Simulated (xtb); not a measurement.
# CH6AlNSi (SMILES C[SiH]1[NH][AlH]1) at GFN1-xTB

Aim: the vertical ionisation energy of CH6AlNSi at GFN1-xTB, from 2 runs. 

Program for the calculation: xtb 6.7.1 later snapshot.

### 1 The system as given

CH6AlNSi has 10 atoms, charge 0, and is taken as a singlet. SMILES: `C[SiH]1[NH][AlH]1`. The shape comes from GFN2-xTB, which is rough for such elements, and wasn't checked as a minimum.

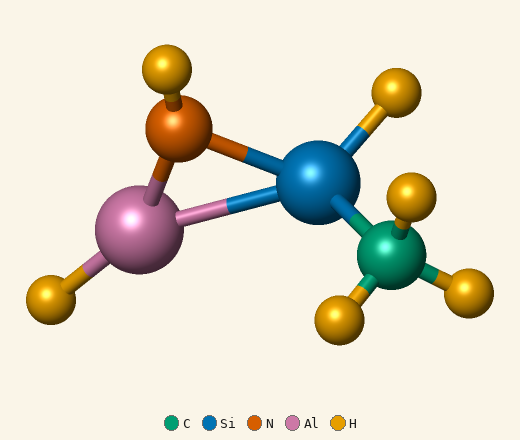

Viewed from a chosen angle; carbon teal, silicon blue, nitrogen orange, aluminium pink, hydrogen amber.

### 2 The charge distribution at GFN1-xTB

input.inp reads:

```
$chrg 0
$spin 0
$cube
   step=0.5
$write
   density=true
$end
```

struc.xyz reads:

```xyz
10

C     -1.60567     0.26082    -0.36734
Si     0.04126    -0.69920    -0.18804
N      1.17918    -0.00058     1.08258
Al     2.19836     0.26168    -0.37398
H     -2.19062    -0.12055    -1.19946
H     -2.21953     0.18273     0.52689
H     -1.42270     1.31675    -0.54794
H     -0.37890    -2.09011     0.13413
H      0.92697     0.05393     2.06494
H      3.47167     0.83453    -1.13178
```

The run is started by

```console
$ xtb struc.xyz --gfn 1 --input input.inp > struc.out
```

What it wrote:

```text
* xtb version 6.7.1
   ID    Z sym.   atoms
    1    6 C      1
    2   14 Si     2
    3    7 N      3
    4   13 Al     4
    5    1 H      5-10

           -------------------------------------------------
          |                Calculation Setup                |
           -------------------------------------------------

          program call               : xtb struc.xyz --gfn 1 --input input.inp
          coordinate file            : struc.xyz
          omp threads                :                     1

           -------------------------------------------------
          |                 G F N 1 - x T B                 |
           -------------------------------------------------

      * Hamiltonian:
        H0-scaling (s, p, d)           1.850000    2.250000    2.000000
        zeta-weighting                 0.000000
      * Dispersion:
        s8                             2.400000
        a1                             0.630000
        a2                             5.000000
        s9                             0.000000
      * Repulsion:
        kExp                           1.500000
        rExp                           1.000000
      * Coulomb:
        alpha                          2.000000
        third order                    atomic
        anisotropic                    false
      * Halogen bond correction:
        rad-scale                      1.300000
        damping                        0.440000

          ...................................................
          :                      SETUP                      :
          :.................................................:
          :  # basis functions                  40          :
          :  # atomic orbitals                  38          :
          :  # shells                           22          :
          :  # electrons                        22          :
          :  # halogen bonds                     0          :
          :  max. iterations                   250          :
          :  Hamiltonian                  GFN1-xTB          :
          :  restarted?                      false          :
          :  GBSA solvation                  false          :
          :  PC potential                    false          :
          :  electronic temp.          300.0000000     K    :
          :  accuracy                    1.0000000          :
          :  -> integral cutoff          0.2500000E+02      :
          :  -> integral neglect         0.1000000E-07      :
          :  -> SCF convergence          0.1000000E-05 Eh   :
          :  -> wf. convergence          0.2000000E-04 e    :
          :  Broyden damping             0.4000000          :
          :  net charge                          0          :
          :  unpaired electrons                  0          :
          ...................................................

 iter      E             dE          RMSdq      gap      omega  full diag
   1    -11.7475248 -0.117475E+02  0.683E+00    2.91       0.0  T
   2    -11.7572896 -0.976484E-02  0.415E+00    3.00       1.0  T
   3    -11.7560001  0.128954E-02  0.502E-01    2.96       1.0  T
   4    -11.7580932 -0.209310E-02  0.140E-01    2.99       1.0  T
   5    -11.7581814 -0.881901E-04  0.313E-02    2.99       1.0  T
   6    -11.7581861 -0.471246E-05  0.109E-02    2.99       2.9  T
   7    -11.7581868 -0.704642E-06  0.384E-03    2.99       8.2  T
   8    -11.7581869 -0.789815E-07  0.723E-04    2.99      43.7  T
   9    -11.7581869 -0.615235E-08  0.121E-04    2.99     262.3  T
  10    -11.7581869 -0.138506E-09  0.111E-05    2.99    2837.1  T

   *** convergence criteria satisfied after 10 iterations ***

         #    Occupation            Energy/Eh            Energy/eV
      -------------------------------------------------------------
         1        2.0000           -0.6970109             -18.9666
       ...           ...                  ...                  ...
         5        2.0000           -0.5011768             -13.6377
         6        2.0000           -0.4996624             -13.5965
         7        2.0000           -0.4722012             -12.8492
         8        2.0000           -0.4339937             -11.8096
         9        2.0000           -0.4127104             -11.2304
        10        2.0000           -0.3854698             -10.4892
        11        2.0000           -0.3569583              -9.7133 (HOMO)
        12                         -0.2472178              -6.7271 (LUMO)
        13                         -0.1843520              -5.0165
        14                         -0.1538493              -4.1865
        15                         -0.1332737              -3.6266
        16                         -0.1000720              -2.7231
       ...                                ...                  ...
        38                          1.9849792              54.0140
      -------------------------------------------------------------
                  HL-Gap            0.1097404 Eh            2.9862 eV
             Fermi-level           -0.3020881 Eh           -8.2202 eV

 SCC (total)                   0 d,  0 h,  0 min,  0.013 sec
 SCC setup                      ...        0 min,  0.000 sec (  1.176%)
 Dispersion                     ...        0 min,  0.000 sec (  0.616%)
 classical contributions        ...        0 min,  0.000 sec (  0.091%)
 integral evaluation            ...        0 min,  0.003 sec ( 21.335%)
 iterations                     ...        0 min,  0.004 sec ( 33.156%)
 molecular gradient             ...        0 min,  0.005 sec ( 41.778%)
 printout                       ...        0 min,  0.000 sec (  1.720%)

         :::::::::::::::::::::::::::::::::::::::::::::::::::::
         ::                     SUMMARY                     ::
         :::::::::::::::::::::::::::::::::::::::::::::::::::::
         :: total energy             -11.646890458191 Eh    ::
         :: gradient norm              0.062243376622 Eh/a0 ::
         :: HOMO-LUMO gap              2.986188728466 eV    ::
         ::.................................................::
         :: SCC energy               -11.758186890359 Eh    ::
         :: -> electrostatic           0.029334519137 Eh    ::
         :: repulsion energy           0.114392069399 Eh    ::
         :: dispersion energy         -0.003095637231 Eh    ::
         :: halogen bond corr.         0.000000000000 Eh    ::
         :: add. restraining           0.000000000000 Eh    ::
         :: total charge              -0.000000000000 e     ::
         :::::::::::::::::::::::::::::::::::::::::::::::::::::

           -------------------------------------------------
          |                Property Printout                |
           -------------------------------------------------

    * Orbital Energies and Occupations

         #    Occupation            Energy/Eh            Energy/eV
      -------------------------------------------------------------
         1        2.0000           -0.6970109             -18.9666
         2        2.0000           -0.6116908             -16.6450
         3        2.0000           -0.5614675             -15.2783
         4        2.0000           -0.5147948             -14.0083
         5        2.0000           -0.5011768             -13.6377
         6        2.0000           -0.4996624             -13.5965
         7        2.0000           -0.4722012             -12.8492
         8        2.0000           -0.4339937             -11.8096
         9        2.0000           -0.4127104             -11.2304
        10        2.0000           -0.3854698             -10.4892
        11        2.0000           -0.3569583              -9.7133 (HOMO)
        12                         -0.2472178              -6.7271 (LUMO)
        13                         -0.1843520              -5.0165
        14                         -0.1538493              -4.1865
        15                         -0.1332737              -3.6266
        16                         -0.1000720              -2.7231
        17                         -0.0897643              -2.4426
        18                         -0.0707328              -1.9247
        19                         -0.0584912              -1.5916
        20                         -0.0477158              -1.2984
        21                         -0.0467698              -1.2727
        22                         -0.0367068              -0.9988
       ...                                ...                  ...
        38                          1.9849792              54.0140
      -------------------------------------------------------------
                  HL-Gap            0.1097404 Eh            2.9862 eV
             Fermi-level           -0.3020881 Eh           -8.2202 eV

  Mulliken/CM5 charges         n(s)   n(p)   n(d)
     1     -0.19616 -0.30810   1.008  3.188  0.000
     2      0.23445  0.12081   1.305  1.770  0.691
     3     -0.53460 -0.79974   1.489  4.046  0.000
     4      0.35424  0.33311   1.355  0.984  0.307
     5      0.04017  0.09472   0.960  0.000  0.000
     6      0.04931  0.10388   0.951  0.000  0.000
     7      0.04178  0.09702   0.958  0.000  0.000
     8     -0.07210  0.01062   1.072  0.000  0.000
     9      0.20200  0.39306   0.798  0.000  0.000
    10     -0.11908 -0.04537   1.119  0.000  0.000

Wiberg/Mayer (AO) data.
largest (>0.10) Wiberg bond orders for each atom

 ---------------------------------------------------------------------------
     #   Z sym  total        # sym  WBO       # sym  WBO       # sym  WBO
 ---------------------------------------------------------------------------
     1   6      3.944 --     2      0.998     5      0.943     7      0.941
                             6      0.940
     2  14      4.351 --     3      1.247     1      0.998     4      0.943
                             8      0.869    10      0.126
     3   7      3.279 --     2      1.247     4      0.994     9      0.912
     4  13      2.865 --     3      0.994     2      0.943    10      0.794
     5   1      0.999 --     1      0.943
     6   1      0.996 --     1      0.940
     7   1      1.005 --     1      0.941
     8   1      0.996 --     2      0.869
     9   1      0.956 --     3      0.912
    10   1      0.991 --     4      0.794     2      0.126
 ---------------------------------------------------------------------------

Topologies differ in total number of bonds
Writing topology from bond orders to xtbtopo.mol

 dipole moment from electron density (au)
     X       Y       Z
   0.1042   0.3262   0.2205  total (Debye):    1.035

 cube_pthr     :   0.050
 cube_step     :   0.500
 cube_boundoffset     :   3.000
 non-zero P (%):  23.415   nmat:     192
 Grid Boundaries (x y z) :
   9.5605054950610437        5.4882968745939653        6.9021710637737321
  -7.1943038253788059       -6.9497354703304293       -5.2666508974372332
 Total # of points       21250
 writing density.cub
 N    (numint) : 13.183
cpu  time for cube

           -------------------------------------------------
          | TOTAL ENERGY              -11.646890458191 Eh   |
          | GRADIENT NORM               0.062243376622 Eh/α |
          | HOMO-LUMO GAP               2.986188728466 eV   |
           -------------------------------------------------

------------------------------------------------------------------------
------------------------------------------------------------------------
 total:
 * wall-time:     0 d,  0 h,  0 min,  0.871 sec
 *  cpu-time:     0 d,  0 h,  0 min,  0.871 sec
 * ratio c/w:     1.000 speedup
 SCF:
 * wall-time:     0 d,  0 h,  0 min,  0.013 sec
 *  cpu-time:     0 d,  0 h,  0 min,  0.013 sec
 * ratio c/w:     1.000 speedup
```

Standard error:

```text
normal termination of xtb
```

Run time: 0.89 s. Hardware: 1 thread of Arm Neoverse N1, shared host.

Atomic charges (e):

```tsv
atom	Mulliken
C1	-0.196
Si2	+0.234
N3	-0.535
Al4	+0.354
H5	+0.040
H6	+0.049
H7	+0.042
H8	-0.072
H9	+0.202
H10	-0.119
```

(Part 1 of 2 ends here.)
